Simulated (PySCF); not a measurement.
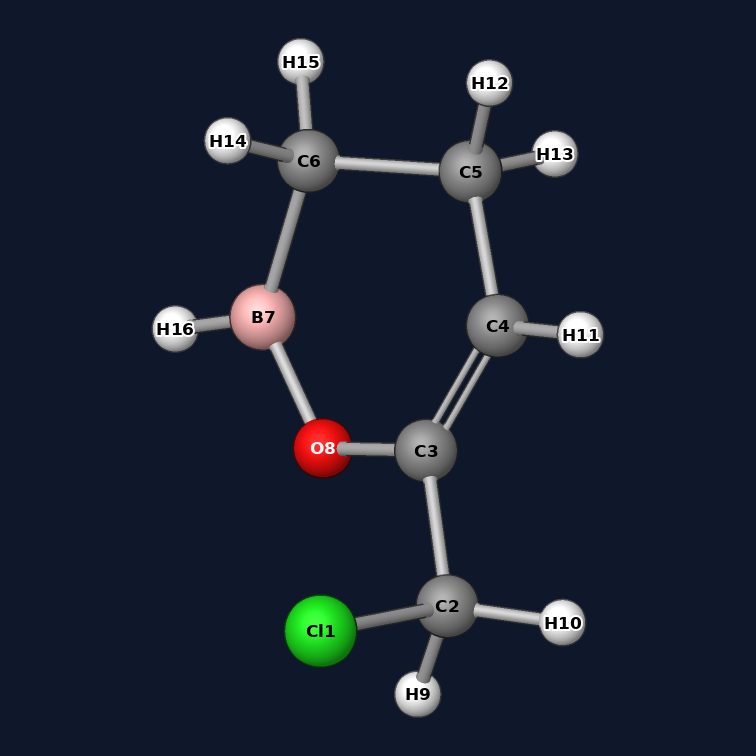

The questions are on isotropic NMR shieldings of the H atoms. The geometry was computed by an optimisation with GFN2-xTB. No frequency run is at hand to confirm it as a minimum. Properties computed with GIAO PBE0/pcSseg-1 NMR shielding, non-relativistic, gas phase (PySCF 2.14.0).

Question: Which H atom is the most shielded (lowest chemical shift)?

Answer: H14 (30.82 ppm).

Question: Which H atom is the least shielded (highest chemical shift)?

Answer: H11 (26.05 ppm).

Question: How wide is the range of H shifts?

Answer: 4.77 ppm.

List the isotropic NMR shieldings of the H atoms.

| atom | σ (ppm) |
| --- | --- |
| H9 | 27.51 |
| H10 | 27.48 |
| H11 | 26.05 |
| H12 | 29.47 |
| H13 | 29.58 |
| H14 | 30.82 |
| H15 | 30.43 |
| H16 | 26.18 |

The geometry is semi-empirical. Around B such bond lengths and angles can be off by a tenth of an ångström or more and by several degrees, and values that hang on the shape move with them.

Cost: the PBE0/pcSseg-1 NMR shielding run behind this (16 atoms in its input) took 32 s of wall time on one thread of Arm Neoverse V2, with a peak memory of 0.83 GiB. The host was shared, so the time is rough.
